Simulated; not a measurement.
## Electronic structure of CH2B2 in real space

The calculation's input:

```
crystal:
  periodic: [false, false, false]
  atoms:
    - symbol: C
      position_ang: [-0.717822, -0.736072, -0.516796]
    - symbol: B
      position_ang: [-0.497688, -0.573635, 0.827527]
    - symbol: B
      position_ang: [0.752476, -0.313763, -0.020218]
    - symbol: H
      position_ang: [-1.064067, -0.905677, -1.534002]
    - symbol: H
      position_ang: [1.793930, -0.084382, -0.560161]
basis:
  gaussian:
    orbitals: def2-TZVPD
hamiltonian:
  xc: pbe0
output: {forces: true, orbitals: {seedname: orbitals}}
```

Launched as:

```sh
dft run input.yaml --threads 1 --pin off --max-ram 2610MiB --events-out events.jsonl --progress --plain --runs-dir runs
```

Geometry: PBE0-D3(BJ)/def2-SVP.

All numbers below come from isolated molecule in a Gaussian basis; Kohn-Sham density functional theory, functional PBE0.

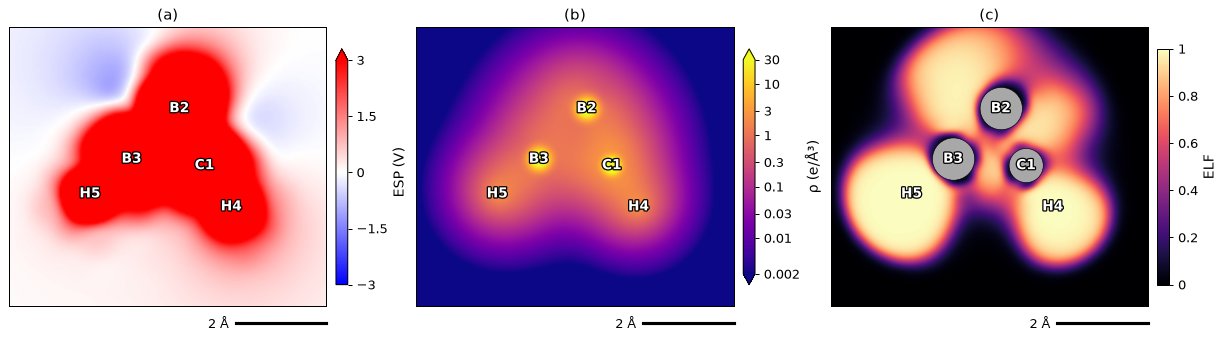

Figure 1. (a) electrostatic potential; (b) total electron density; (c) ELF on the molecular plane. Grey discs cover the atomic cores in the ELF map.

### Read the bonding off the picture.

The section cuts through C, B and H sites.
C–B (1.37 Å): ρ is about 1.8 e/Å³ halfway; the ELF peaks at about 0.80 between the atoms: localised, covalent bonding.
B–B (1.53 Å): ρ is about 1.1 e/Å³ halfway; the ELF peaks at about 0.75 between the atoms.
C–H (1.09 Å): ρ is about 2.1 e/Å³ halfway; the ELF climbs to about 1 towards the hydrogen, as it does in any bond to H; an ordinary covalent bond to hydrogen.
B–H (1.20 Å): ρ at the midpoint is about 1.3 e/Å³; the ELF climbs to about 1 towards the hydrogen: a covalent bond by its length.
The ELF also peaks beside B2, away from the bonds: lone-pair regions.
In this plane, outside the dense part of the molecule, the potential is most negative (−1.1 V) near H5.

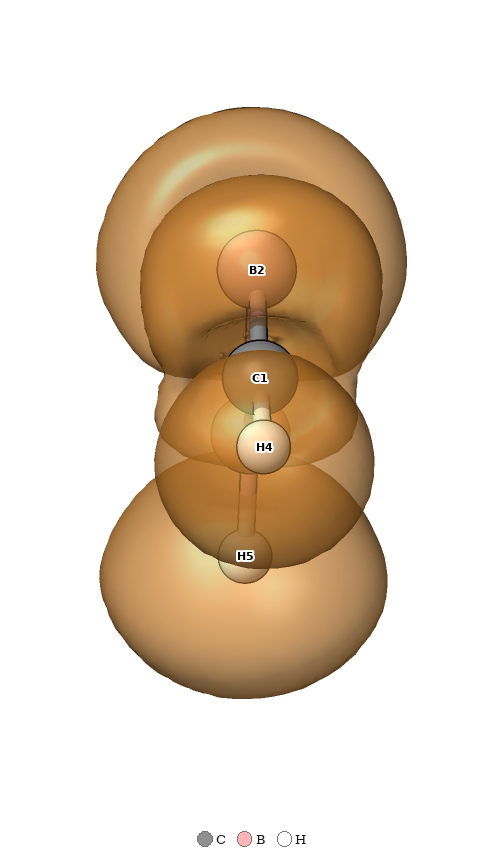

Figure 2. Isosurface of the ELF at 0.75 (orange), seen at an oblique angle. Only the valence region is drawn (cores and ρ < 0.01 e/Å³ removed).

### Describe the localisation domains.

The ELF exceeds this value in one region between bonded B–C atoms (shared pairs), two regions around hydrogen nuclei and one region on B in which the atom's valence shell and bonds are merged.

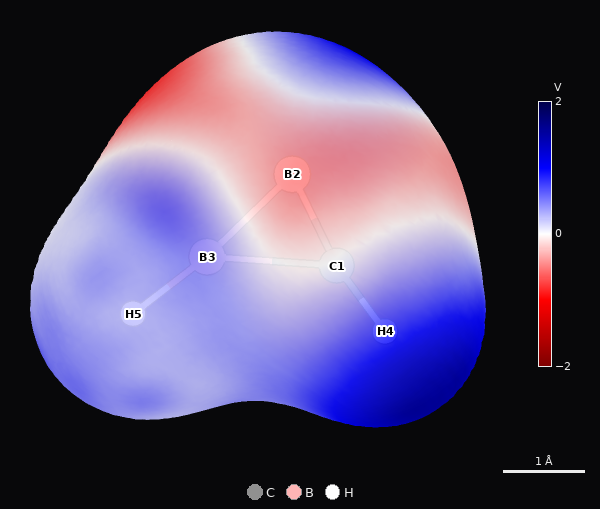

Figure 3. The molecular electrostatic potential painted on the density surface at 0.002 e/bohr³, seen at a tilt; red is negative and blue positive.

### Describe the electrostatic potential map.

The most negative region (about −0.9 V, or −21 kcal/mol for a unit charge) lies over H5, the most positive (about +1.5 V, or +35 kcal/mol for a unit charge) over H4.

### How polar is the molecule by this calculation?

Its dipole moment is 1.00 D.

The run behind this (5 atoms in its input) needed 5.7 s of wall time on one thread of AMD EPYC (Zen 3). The host was shared with other jobs. The program was a development build.
